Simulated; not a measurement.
## Puckered PAs monolayer in a perpendicular field

What dipole does a perpendicular field induce in the puckered PAs monolayer, and does the gap follow? A positive field points along +c.

Main program and level: unnamed code; plane-wave DFT, PBE-D3(BJ), built-in PAW.

### Step 1. Starting point

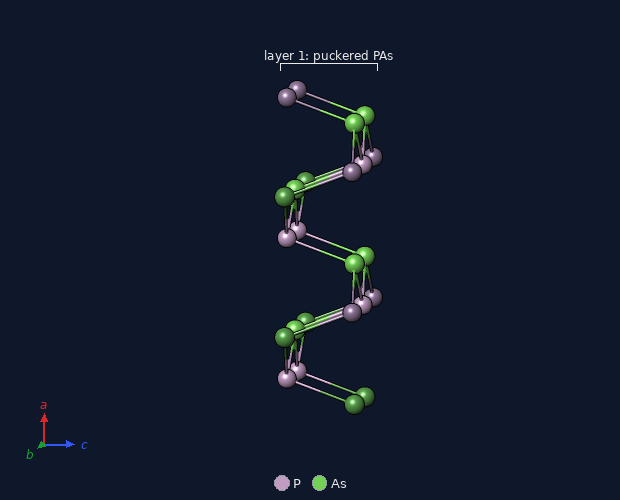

The starting structure, seen from the side, with the c axis across the page (phosphorus pink, arsenic green). 2×1×1 cells are drawn. Some periodic images of atoms are drawn too.

The cell holds 4 atoms: 2 P and 2 As. Cell: a = 4.690 Å, b = 3.500 Å, c = 35.760 Å, α = 90.0°, β = 90.0°, γ = 90.0°. Vacuum lies along c.

Structure file:

```cif
data_structure
_symmetry_space_group_name_H-M 'P 1'
_symmetry_Int_Tables_number 1
_cell_length_a 4.6900
_cell_length_b 3.5000
_cell_length_c 35.7600
_cell_angle_alpha 90.000
_cell_angle_beta 90.000
_cell_angle_gamma 90.000
_cell_volume 587.00
loop_
_atom_site_label
_atom_site_type_symbol
_atom_site_fract_x
_atom_site_fract_y
_atom_site_fract_z
_atom_site_occupancy
P1 P 0.09000 0.00000 0.46700 1
As2 As 0.41000 0.50000 0.46980 1
As3 As 0.91000 0.00000 0.53020 1
P4 P 0.59000 0.50000 0.53300 1
```

### Step 2. Relaxation

The starting cell is a guess, so the in-plane lattice and the atoms are relaxed first, with the slab cut off from its images along the normal.

Contents of input.yaml:

```yaml
crystal:
  lattice:
    - [4.69, 0.0, 0.0]
    - [0.0, 3.5, 0.0]
    - [0.0, 0.0, 35.7600000002]
  atoms:
    - { symbol: P, position: [0.09, 0.0, 0.4670022371] }
    - { symbol: As, position: [0.41, 0.5, 0.4697986577] }
    - { symbol: As, position: [0.91, 0.0, 0.5302013423] }
    - { symbol: P, position: [0.59, 0.5, 0.5329977629] }
  periodic: [true, true, false]
kpoints:
  mp_grid: { grid: [8, 10, 1] }
hamiltonian:
  xc: pbe
  dispersion: d3bj
scf:
  occupations: { method: fermi_dirac, width: 0.05 }
  convergence: { dr2_threshold: 1.0e-09 }
relax:
  f_tol: 0.004
  max_steps: 90
  cell: {}
output:
  write_potential: true
  write_density: true
  volumetric_format: npy
```

Run with:

```sh
> dft run input.yaml --threads 2 --pin off --max-ram 3072MiB --backend cpu --events-out ev --progress --plain --runs-dir out
```

Numbers of over 12 decimals in the logs are rounded to 6 here.

Output:

```text
Warning: relax.cell: scf.convergence.dr2_threshold = 1e-9 eV is looser than the 2.61832196871e-10 eV advised for a relaxation that steers and ends on the stress (1e-10 eV for each atom of the cell: 4, times the square of relax.cell.stress_2d_tol = 0.05 N/m over 12.4 Å (the atoms' height at the walk's start and 5 Å past either face), 4.045e-2 GPa, over a crystal's default 0.05). What an SCF threshold leaves in a stress goes as its square root, and in the free energy as the threshold itself, and one threshold admits the most on a small cell: [figures from the program's tests cut] Set scf.convergence.dr2_threshold to 2.61832196871e-10 eV or tighter. [rest of the remark cut]
Engine: dft, aarch64-unknown-linux-gnu
Pseudopotentials: kind: paw
Pseudopotential: P, paw, valence charge 5, recommended cutoff 420 eV (normal), P.paw
Pseudopotential: As, paw, valence charge 15, recommended cutoff 420 eV (normal), As.paw
Functional definition: PBE
  parameter kappa = 0.804
  parameter beta = 0.066725
  exchange = pbe_x(kappa = kappa, mu = beta*pi^2/3)
  correlation = pbe_c(beta = beta)
Crystal: 4 atoms, lattice volume = 587.000 Å³
Basis set: ecut = 420 eV, 11447 PW (Γ), exchange–correlation on 64×48×480 points (8 copies of the dense FFT grid, shifted against one another)
Bands: 24, of which v1, the nominal top of the filled ones, is band 20 counted from 1 (19 counted from 0)
Symmetry: 4 space group operations
Space group: Pmn21 (ITA 31), of the structure as read, at distance tolerance 8.4e-5 Å
k-points: 30 of 80 (time reversal used)
Non-local potential: P, projectors of the file, l = 0: 2, l = 1: 2, l = 2: 2
Non-local potential: As, projectors of the file, l = 0: 2, l = 1: 2, l = 2: 3, l = 3: 1
PAW form: soft (Blöchl's): semilocal exchange-correlation on the pseudo side does not see the compensation charge
PAW one-centre angular grid: P, 110 points (default); XC on 64 Gauss nodes
PAW one-centre angular grid: As, 590 points (default); XC on 64 Gauss nodes
Initial density: superposition of atomic densities (neutral atoms: chi_scale 0, normalization atom), corrected by the library's trained network
Initial wavefunctions: pseudopotential atomic-orbital guess
Functional: x = pbe(κ = 0.804, μ = 0.219515), c = pbe(β = 0.066725)
SCF iter   1: F=—  HF=-11224.177964 eV  |F-HF|=—  |Δ(HF+E_count)|=         —  Δρ=1.15e-3  dr2=1.70e-2  ethr=1.77e-3  ⟨swp⟩=11.1  Hψ=4571  notcnv=0
preconditioner: auto → Resta (q_TF=auto, 1.744 Å⁻¹)  ε∞=1.6  [insulator: Δε(μ)=0.731 eV  Ē_g=8.549 eV  σ=0.050 eV  W_gap=1.00  n_scr=44 (ndim 8)  ℏωp=6.9 eV  f_vac=0.814  D(μ)=0.00/eV (n_scr^D=0)  ε∞_Penn≈1.6  vacuum switching on, ρ_ref=5.3e-3 e/Å³]
SCF iter   2: F=—  HF=-11224.176178 eV  |F-HF|=—  |Δ(HF+E_count)|=   1.79e-3  Δρ=4.68e-4  dr2=1.60e-3  ethr=4.25e-5  ⟨swp⟩=3.6  Hψ=1868  notcnv=0
SCF iter   3: F=—  HF=-11224.176204 eV  |F-HF|=—  |Δ(HF+E_count)|=   2.62e-5  Δρ=2.22e-4  dr2=1.84e-4  ethr=4.00e-6  ⟨swp⟩=3.0  Hψ=1282  notcnv=0
SCF iter   4: F=—  HF=-11224.176387 eV  |F-HF|=—  |Δ(HF+E_count)|=   1.83e-4  Δρ=7.69e-5  dr2=3.02e-5  ethr=4.59e-7  ⟨swp⟩=3.5  Hψ=1608  notcnv=0
SCF iter   5: F=—  HF=-11224.176414 eV  |F-HF|=—  |Δ(HF+E_count)|=   2.66e-5  Δρ=2.22e-5  dr2=2.80e-6  ethr=7.56e-8  ⟨swp⟩=3.2  Hψ=1610  notcnv=0
SCF iter   6: F=—  HF=-11224.176446 eV  |F-HF|=—  |Δ(HF+E_count)|=   3.25e-5  Δρ=4.68e-6  dr2=1.45e-7  ethr=7.01e-9  ⟨swp⟩=2.7  Hψ=1117  notcnv=0
SCF iter   7: F=—  HF=-11224.176446 eV  |F-HF|=—  |Δ(HF+E_count)|=   7.74e-8  Δρ=1.48e-6  dr2=1.08e-8  ethr=3.63e-10  ⟨swp⟩=3.1  Hψ=1241  notcnv=0
SCF iter   8: F=-11224.176447 eV  HF=-11224.176447 eV  |F-HF|=2.79e-9  |Δ(HF+E_count)|=   2.61e-8  Δρ=3.50e-7  dr2=5.88e-10  ethr=2.50e-12  ⟨swp⟩=9.7  Hψ=5989  notcnv=0
SCF 1 converged in 8 iterations: F = -11224.176447 eV  dr2 = 5.88e-10
  greatest PAW one-centre occupation: 0.999 electrons in one spin orbital (limit 2), on the As atom at site 1 (counted from 0), in its partial waves of l = 2
relax step   1: F+E_penalty+E_count = -11224.17644651 eV  Δ(F+E_penalty+E_count) = +0.000e0 eV  max|allowed force component| = 1.037e0 eV/Å  Δτ_max = 0.0000 Å  P = +0.952 N/m  Ω = 587.000 Å³  fix = [c, alpha, beta]  reactions: c +0.000 N/m  (8 SCF iters, accepted)
Crystal: 4 atoms, lattice volume = 566.864 Å³
Basis set: ecut = 420 eV, 11127 PW (Γ), exchange–correlation on 64×48×480 points (8 copies of the dense FFT grid, shifted against one another)
Initial density: handed on by an earlier stage of this run
Initial wavefunctions: those handed on with the density
iter 1 solved again at ethr=5.95e-5 eV; its pass at ethr=3.10e-3 eV (dr2=2.38e-2 eV) is discarded
SCF iter   1: F=—  HF=-11224.293748 eV  |F-HF|=—  |Δ(HF+E_count)|=         —  Δρ=2.42e-3  dr2=2.45e-2  ethr=5.95e-5  ⟨swp⟩=2.6  Hψ=5563  notcnv=0
preconditioner: auto → Resta (q_TF=auto, 1.754 Å⁻¹)  ε∞=1.7  [insulator: Δε(μ)=0.714 eV  Ē_g=8.494 eV  σ=0.050 eV  W_gap=1.00  n_scr=44 (ndim 8)  ℏωp=7.0 eV  f_vac=0.810  D(μ)=0.00/eV (n_scr^D=0)  ε∞_Penn≈1.7  vacuum switching on, ρ_ref=5.2e-3 e/Å³]
SCF iter   2: F=—  HF=-11224.289425 eV  |F-HF|=—  |Δ(HF+E_count)|=   4.32e-3  Δρ=1.22e-3  dr2=4.48e-3  ethr=5.95e-5  ⟨swp⟩=2.1  Hψ=1047  notcnv=0
SCF iter   3: F=—  HF=-11224.289788 eV  |F-HF|=—  |Δ(HF+E_count)|=   3.63e-4  Δρ=3.54e-4  dr2=7.46e-4  ethr=1.12e-5  ⟨swp⟩=3.0  Hψ=1354  notcnv=0
SCF iter   4: F=—  HF=-11224.289690 eV  |F-HF|=—  |Δ(HF+E_count)|=   9.81e-5  Δρ=1.04e-4  dr2=5.69e-5  ethr=1.86e-6  ⟨swp⟩=2.9  Hψ=1077  notcnv=0
SCF iter   5: F=—  HF=-11224.289680 eV  |F-HF|=—  |Δ(HF+E_count)|=   9.47e-6  Δρ=2.78e-5  dr2=9.00e-6  ethr=1.42e-7  ⟨swp⟩=3.0  Hψ=1473  notcnv=0
SCF iter   6: F=—  HF=-11224.289676 eV  |F-HF|=—  |Δ(HF+E_count)|=   3.86e-6  Δρ=7.46e-6  dr2=4.65e-7  ethr=2.25e-8  ⟨swp⟩=2.8  Hψ=1437  notcnv=0
SCF iter   7: F=—  HF=-11224.289704 eV  |F-HF|=—  |Δ(HF+E_count)|=   2.78e-5  Δρ=2.68e-6  dr2=5.57e-8  ethr=1.16e-9  ⟨swp⟩=3.2  Hψ=1546  notcnv=0
SCF iter   8: F=—  HF=-11224.289704 eV  |F-HF|=—  |Δ(HF+E_count)|=   2.08e-9  Δρ=8.07e-7  dr2=3.51e-9  ethr=1.39e-10  ⟨swp⟩=2.6  Hψ=1372  notcnv=0
SCF iter   9: F=-11224.289704 eV  HF=-11224.289704 eV  |F-HF|=6.95e-10  |Δ(HF+E_count)|=   1.58e-9  Δρ=1.77e-7  dr2=1.57e-10  ethr=2.50e-12  ⟨swp⟩=11.8  Hψ=5572  notcnv=0
SCF 2 converged in 9 iterations: F = -11224.289704 eV  dr2 = 1.57e-10
  greatest PAW one-centre occupation: 0.999 electrons in one spin orbital (limit 2), on the As atom at site 2 (counted from 0), in its partial waves of l = 2
[...]
relax step   5: F+E_penalty+E_count = -11224.32830668 eV  Δ(F+E_penalty+E_count) = -6.097e-3 eV  max|allowed force component| = 4.397e-2 eV/Å  Δτ_max = 0.0306 Å  P = -0.308 N/m  Ω = 567.940 Å³  energy of the carried Pulay correction = +3.619e-4 eV  fix = [c, alpha, beta]  reactions: c -0.000 N/m  (8 SCF iters, accepted)
relax step   6: F+E_penalty+E_count = -11224.33206646 eV  Δ(F+E_penalty+E_count) = -3.760e-3 eV  max|allowed force component| = 7.164e-2 eV/Å  Δτ_max = 0.0181 Å  P = +0.019 N/m  Ω = 558.797 Å³  energy of the carried Pulay correction = +5.399e-4 eV  fix = [c, alpha, beta]  reactions: c -0.000 N/m  (8 SCF iters, accepted)
relax step   7: F+E_penalty+E_count = -11224.33392161 eV  Δ(F+E_penalty+E_count) = -1.855e-3 eV  max|allowed force component| = 9.174e-3 eV/Å  Δτ_max = 0.0253 Å  P = -0.009 N/m  Ω = 554.948 Å³  energy of the carried Pulay correction = +6.156e-4 eV  fix = [c, alpha, beta]  reactions: c -0.000 N/m  (8 SCF iters, accepted)
relax step   8: F+E_penalty+E_count = -11224.33418416 eV  Δ(F+E_penalty+E_count) = -2.625e-4 eV  max|allowed force component| = 8.643e-3 eV/Å  Δτ_max = 0.0152 Å  P = +0.011 N/m  Ω = 552.761 Å³  energy of the carried Pulay correction = +6.589e-4 eV  fix = [c, alpha, beta]  reactions: c +0.000 N/m  (7 SCF iters, accepted)
relax step   9: F+E_penalty+E_count = -11224.33424031 eV  Δ(F+E_penalty+E_count) = -5.615e-5 eV  max|allowed force component| = 8.109e-3 eV/Å  Δτ_max = 0.0035 Å  P = -0.018 N/m  Ω = 552.007 Å³  energy of the carried Pulay correction = +6.738e-4 eV  fix = [c, alpha, beta]  reactions: c -0.000 N/m  (6 SCF iters, accepted)
relax step  10: F+E_penalty+E_count = -11224.33424097 eV  Δ(F+E_penalty+E_count) = -6.615e-7 eV  max|allowed force component| = 4.136e-3 eV/Å  Δτ_max = 0.0021 Å  P = +0.006 N/m  Ω = 552.330 Å³  energy of the carried Pulay correction = +6.674e-4 eV  fix = [c, alpha, beta]  reactions: c +0.000 N/m  (6 SCF iters, accepted)
relax step  11: F+E_penalty+E_count = -11224.33424576 eV  Δ(F+E_penalty+E_count) = -4.788e-6 eV  max|allowed force component| = 1.409e-4 eV/Å  Δτ_max = 0.0008 Å  P = -0.001 N/m  Ω = 552.299 Å³  energy of the carried Pulay correction = +6.680e-4 eV  fix = [c, alpha, beta]  reactions: c -0.000 N/m  (5 SCF iters, accepted)
Basis set: ecut = 420 eV, 10775 PW (Γ), exchange–correlation on 60×48×480 points (8 copies of the dense FFT grid, shifted against one another)
Initial wavefunctions: pseudopotential atomic-orbital guess (no wavefunctions were taken with the density)
iter 1 solved again at ethr=1.41e-6 eV; its pass at ethr=3.10e-3 eV (dr2=5.65e-4 eV) is discarded
SCF iter   1: F=—  HF=-11224.333777 eV  |F-HF|=—  |Δ(HF+E_count)|=         —  Δρ=1.50e-5  dr2=3.00e-7  ethr=1.41e-6  ⟨swp⟩=4.9  Hψ=7002  notcnv=0
eigensolver tolerance schedule: the retry pair's looser diagonalisation over-reported the residual by 1882.88 of it (diagonalisation noise at 6.03 of the residual, at the tolerance the schedule requests for it); recorded, not acted on — ethr = c·dr2/N_el stays at c = 1.0e-1
preconditioner: auto → Resta (q_TF=auto, 1.761 Å⁻¹)  ε∞=1.7  [insulator: Δε(μ)=0.585 eV  Ē_g=8.516 eV  σ=0.050 eV  W_gap=0.99  n_scr=42 (ndim 8)  ℏωp=7.1 eV  f_vac=0.812  D(μ)=0.00/eV (n_scr^D=0)  ε∞_Penn≈1.7  vacuum switching on, ρ_ref=5.3e-3 e/Å³]
SCF iter   2: F=—  HF=-11224.333801 eV  |F-HF|=—  |Δ(HF+E_count)|=   2.33e-5  Δρ=7.44e-6  dr2=9.02e-8  ethr=7.49e-10  ⟨swp⟩=4.6  Hψ=2270  notcnv=0
SCF iter   3: F=—  HF=-11224.333805 eV  |F-HF|=—  |Δ(HF+E_count)|=   4.40e-6  Δρ=2.70e-6  dr2=6.52e-8  ethr=2.25e-10  ⟨swp⟩=2.6  Hψ=1381  notcnv=0
SCF iter   4: F=—  HF=-11224.333805 eV  |F-HF|=—  |Δ(HF+E_count)|=   1.93e-7  Δρ=1.17e-6  dr2=2.39e-9  ethr=1.63e-10  ⟨swp⟩=3.0  Hψ=1119  notcnv=0
SCF iter   5: F=—  HF=-11224.333805 eV  |F-HF|=—  |Δ(HF+E_count)|=   2.17e-7  Δρ=2.49e-7  dr2=5.96e-10  ethr=2.50e-12  ⟨swp⟩=15.2  Hψ=6358  notcnv=0
SCF iter   6: F=-11224.333805 eV  HF=-11224.333805 eV  |F-HF|=1.54e-9  |Δ(HF+E_count)|=   3.48e-9  Δρ=5.35e-8  dr2=1.58e-11  ethr=1.49e-12  ⟨swp⟩=9.0  Hψ=4518  notcnv=0
SCF 12 converged in 6 iterations: F = -11224.333805 eV  dr2 = 1.58e-11
relax step  12: F+E_penalty+E_count = -11224.33380542 eV  Δ(F+E_penalty+E_count) = +4.403e-4 eV  max|allowed force component| = 1.911e-4 eV/Å  Δτ_max = 0.0000 Å  P = -0.004 N/m  Ω = 552.299 Å³  fix = [c, alpha, beta]  reactions: c -0.000 N/m  stress off target by 5.73e-3 N/m on what of the cell is left free  SCF on the basis re-selected at this cell (its energy is not comparable with the rows above)  (6 SCF iters)
basis re-selected at this cell: Δ(F+E_penalty+E_count) = +4.403e-4 eV, ΔP = -0.003 N/m vs the last step (what re-selecting the basis moved, of the pressure what is left beyond the Pulay correction that the steps carried, after the strain that the cell walked since its last selection, with what the two solves' SCF thresholds leave and, on support functions, any second-order correction that the steps lacked; it is no measure of the basis error at this ecutwfc). The dense FFT grid was sized anew with the basis: this SCF ran on 30×24×240 points, the steps before it on 32×24×240, so part of this shift can come from that change (see relax.cell in the input reference). [rest of the remark cut]
SCF converged after 6 iterations
Free energy (F): -11224.333805 eV
Harris-Foulkes:  -11224.333805 eV  (|F-HF|=1.54e-9)
Internal energy: -11224.333720 eV  (E = F + TS)
E sigma→0 (E₀):  -11224.333763 eV
Entropy (-TS):   -0.000085 eV (-0.021 meV/atom)
Fermi energy:    -4.135370 eV
--- Per-component energies (eV) ---
  E_band       = -1018.829211
  E_kinetic    = 343.347296
  E_local      = -73977.291957  (includes V_loc(G=0)·N_el)
  E_nonlocal   = -1272.811271
  E_hartree    = 36857.900677
  E_xc         = -279.948304
  E_vxc        = -277.885742  (∫ρ·V_xc dr)
  E_paw        = -4808.409509  (= ΣΔE_a)
  E_vpaw       = 450.011099  (= ΣTr[D̂ρ^β])
  E_aug_tail   = 0.000023  (compensation charges beyond the density's cutoff)
  E_ewald      = 31913.901520
  E_disp       = -1.022195  (pairwise vdW)
  E_smearing   = -0.000085  (= −TS)
  E_closure    = 0.000000  (closes the sum)
  Σ components = -11224.333805   (vs F -11224.333805, Δ=0.00e0)
--- Forces (eV/Å), atoms counted from 1 ---
  atom   1  P     -0.00001670     0.00000000    -0.00019107
  atom   2  As     0.00001670    -0.00000000    -0.00000558
  atom   3  As     0.00001670    -0.00000000     0.00000558
  atom   4  P     -0.00001670     0.00000000     0.00019107
  max |Σ_I F_I| component: 1.10e-9 eV/Å
--- 2D stress c σ (N/m, compression-positive) ---
       -0.005732       0.000000       0.000000
        0.000000      -0.002843       0.000000
        0.000000       0.000000      -0.000000
  P = ½ c Tr σ = -0.0043 N/m
--- Band table (eV; the first three rows and the last of 30) ---
  k-point 0: bands = [... 16 lower, -7.8491, -6.4137, -6.0996, -4.7209, -3.8521, -2.8360, -1.9582, -1.1452]
  k-point 1: bands = [... 16 lower, -8.2248, -6.5046, -6.3155, -4.7877, -3.7673, -2.0721, -1.7804, -1.3310]
  k-point 2: bands = [... 16 lower, -8.4622, -6.9097, -6.1763, -5.0452, -3.4970, -2.8043, -1.2520, -0.7121]
  k-point 29: bands = [... 16 lower, -9.0410, -9.0410, -6.1624, -6.1624, -2.0532, -2.0532, 0.1249, 0.1249]
  the weakly bound empty levels are not read free of the cell's end (no_gap_told)
--- Relaxed structure (11 steps of the walk, 11 accepted, 1 SCFs on fresh bases) ---
  F+E_penalty+E_count = -11224.33380542 eV   max|allowed force component| = 1.911e-4 eV/Å   (the final SCF, on the basis selected at the relaxed cell)
  cell:  # Å, volume = 552.2989 Å³
    - [4.386975, 0, 0]
    - [0, 3.520558, 0]
    - [0, 0, 35.7600000002]
  atoms:
    - { symbol: P, position: [0.069186, 0, 0.470707] }
    - { symbol: As, position: [0.430814, 0.5, 0.465483] }
    - { symbol: As, position: [0.930814, 0, 0.534517] }
    - { symbol: P, position: [0.569186, 0.5, 0.529293] }
```

Elapsed: 2.9 min, on 2 threads of Arm Neoverse V2, shared host; peak memory 0.82 GiB; 5.8 min of CPU time.

The steps of the relaxation:

```
step  energy less that of the first step (eV)  largest force component (eV/Å)  volume (Å³)
   1                                   0.0000                          1.0367       587.00
   2                                  -0.1133                          0.2358       566.86
   3                                  -0.1327                          0.1227       570.87
   4                                  -0.1458                          0.0876       571.51
   5                                  -0.1519                          0.0440       567.94
   6                                  -0.1556                          0.0716       558.80
   7                                  -0.1575                          0.0092       554.95
   8                                  -0.1577                          0.0086       552.76
   9                                  -0.1578                          0.0081       552.01
  10                                  -0.1578                          0.0041       552.33
  11                                  -0.1578                          0.0001       552.30
 12*                                  -0.1574                          0.0002       552.30
```

Relaxation steps marked * repeat the geometry before them on a plane-wave basis chosen anew for their cell, so energy and pressure can jump there.

Forces are held to the 4 operations that the run works with; a distortion that breaks them can't arise in this run.

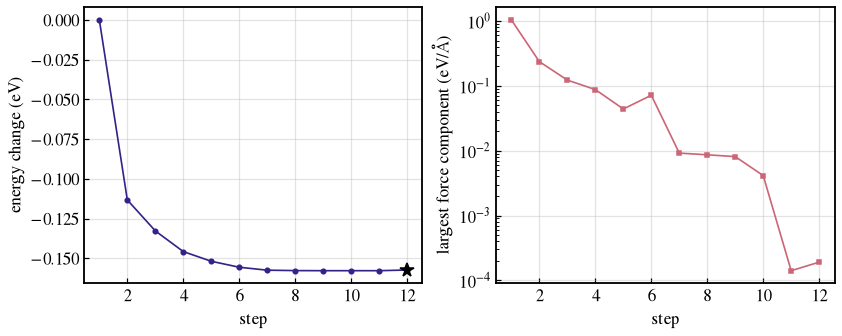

Energy and largest force along the relaxation. Stars mark steps on a basis chosen anew.

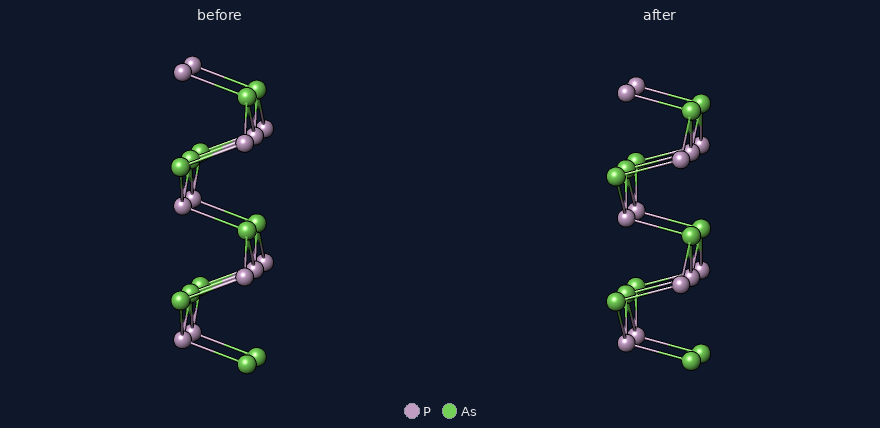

Before and after, at one scale.

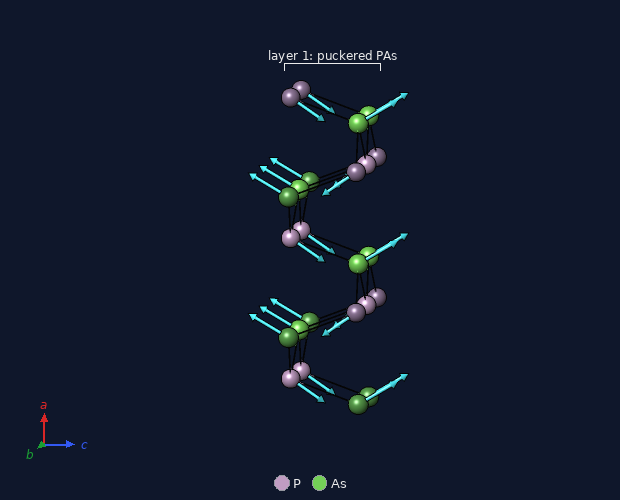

Displacements in the relaxation, exaggerated, measured against the changing cell; the longest in the cell stands for 0.18 Å. 2×1×1 cells are drawn. Some periodic images of atoms are drawn too.

```
cell as run  before  after  change
      a (Å)   4.690  4.387  -6.5 %
      b (Å)   3.500  3.521  +0.6 %
```

The atoms that moved most (Å, along periodic axes as changes of fractional coordinates times the final cell, across vacuum about the mean position):

```
atom      dx     dy      dz  length
 As3   0.091  0.000   0.154   0.179
 As2   0.091  0.000  -0.154   0.179
  P4  -0.091  0.000  -0.132   0.161
  P1  -0.091  0.000   0.132   0.161
```

The relaxed structure:

```xyz
4
Lattice="4.3870 0.0000 0.0000 0.0000 3.5206 0.0000 0.0000 0.0000 35.7600" Properties=species:S:1:pos:R:3
P     0.3035    0.0000   16.8325
As    1.8900    1.7603   16.6457
As    4.0835    0.0000   19.1143
P     2.4970    1.7603   18.9275
```

The lattice constant a goes from 4.690 to 4.387 Å.

(Part 1 of 2 ends here.)

[Logs are printed without paths, hosts, clocks, repeated set-up lines and the standing remarks that a program may print on its own settings, such as how far it seeks lower states.]

[Hosts, paths, dates, database ids (printed as entryN), source tags and the programs' standing remarks are cut or masked in the printed files.]

[Maps of the electrostatic potential energy from the program leave out the sawtooth potential of an applied field or a dipole correction, so their vacuum need not be flat; planar profiles and work functions include it.]
